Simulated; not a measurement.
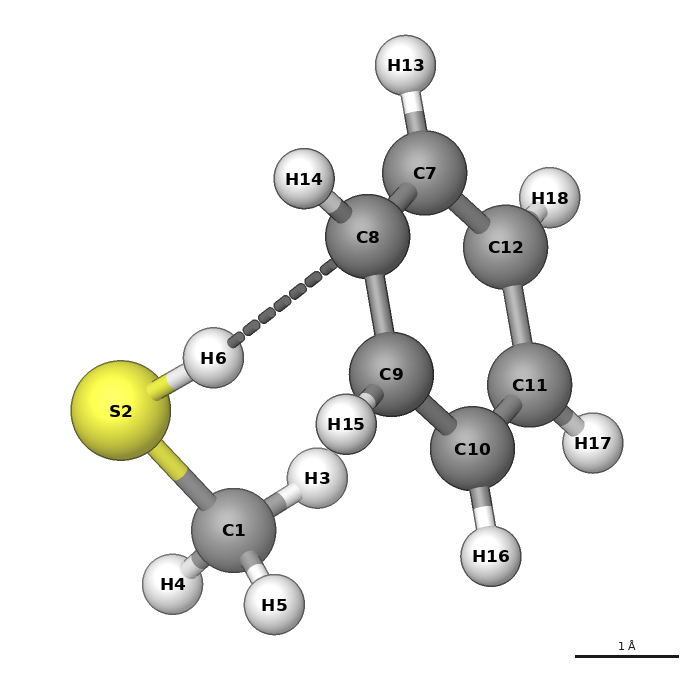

Two molecules or ions; the broken line marks their closest contact (measured against van der Waals radii). Geometry: a pair of rigid molecules at a changed separation. Program: an electronic-structure code.

Question: Which two species are they?

Answer: CH4S and C6H6 (`CS.c1ccccc1`).

Question: How long is the contact?

Answer: H6···C8 is 2.93 Å.

Give the counterpoise-corrected interaction energy (kJ/mol, monomers kept as in the pair) with PBE0-D4/def2-TZVPPD; PBE-D4/def2-TZVPPD; B3LYP-D4/def2-TZVPPD; r2SCAN-D4/def2-TZVPPD.

```tsv
level	interaction energy (kJ/mol)
PBE0-D4/def2-TZVPPD	−14.2
PBE-D4/def2-TZVPPD	−14.1
B3LYP-D4/def2-TZVPPD	−13.8
r2SCAN-D4/def2-TZVPPD	−13.4
```

Cost: 12 timed runs behind this took 25 to 65 s of wall time each (median 37 s), on one NVIDIA H100 GPU, with 4 threads (processor not recorded). Some shared GPUs; development build.
